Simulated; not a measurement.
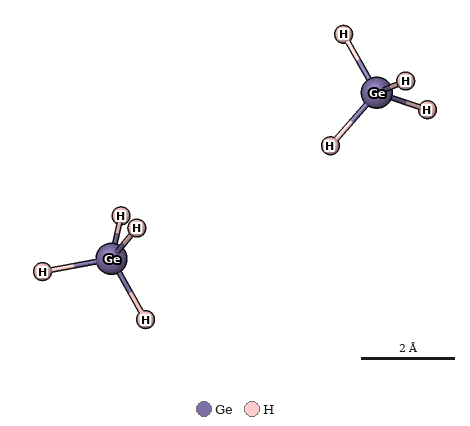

**Figure 1.** The structure as given in the input (ball-and-stick view, seen at a tilt). Sticks mark near contacts.

**Single-point calculation of Ge2H8**

The run: single-point calculation of Ge2H8. Method and program: BHLYP/def2-TZVP, RKS, dispersion D3(BJ)-ATM.

The input:
```yaml
crystal:
  periodic: [false, false, false]
  atoms:
    - {symbol: Ge, position_ang: [0.000100, 0.000080, -0.000020]}
    - {symbol: H, position_ang: [1.148100, -0.756320, 0.680580]}
    - {symbol: H, position_ang: [-1.238800, -0.030020, 0.904180]}
    - {symbol: H, position_ang: [-0.329200, -0.669120, -1.340620]}
    - {symbol: H, position_ang: [0.419800, 1.455380, -0.244120]}
    - {symbol: Ge, position_ang: [7.381210, -1.767310, 0.059650]}
    - {symbol: H, position_ang: [7.505660, -0.546550, 0.980270]}
    - {symbol: H, position_ang: [7.711160, -1.356690, -1.381140]}
    - {symbol: H, position_ang: [5.947530, -2.309790, 0.120910]}
    - {symbol: H, position_ang: [8.360170, -2.855950, 0.518070]}
basis:
  gaussian: {orbitals: def2-TZVP}
hamiltonian: {xc: {name: BHLYP}, dispersion: d3bjatm}
```

Machine: 1 thread of Intel Xeon @ 2.70GHz, 189 GiB of memory available, shared host.

Launch command:
```bash
dft run in.yaml --threads 1 --pin off --max-ram 2610MiB --events-out events.jsonl --progress --plain --runs-dir runs
```

Log:
```
Functional definition: BHLYP
  name "BHLYP"
  parameter a = 0.5
  exchange = (1 - a)*b88_x + a*exact_x
  correlation = lyp_c
1272 factors; their error is unknown
mean field evaluation 1: about -113163.3933 eV, gradient 1.6e1 eV
mean field evaluation 2: about -113163.5860 eV, gradient 1.2e1 eV
mean field evaluation 4: about -113163.6665 eV, gradient 3.4e-1 eV
mean field evaluation 8: about -113164.7815 eV, gradient 3.0e-1 eV
mean field -113164.78161684 eV, -4158.7290185750 hartree, gradient 1.5e-5 eV, S^2 0.000000; 0 other end points of the search recorded, 0 dependent functions left out
reference -113164.78187511 eV, -4158.7290280661 hartree; 36, 36 occupied and 108, 108 virtual orbitals, 1272 factors
Total energy: -113164.92302635 eV, -4158.7342152786 hartree
```

Key numbers:

- outcome: converged
- total energy: −4158.734215 hartree
- SCF energy: −4158.729028 hartree
- dispersion energy: −0.005187 hartree
- basis functions: 144
- SCF solution under orbital rotations: stable
- wall time: 4.8 s
- peak memory: 0.27 GiB
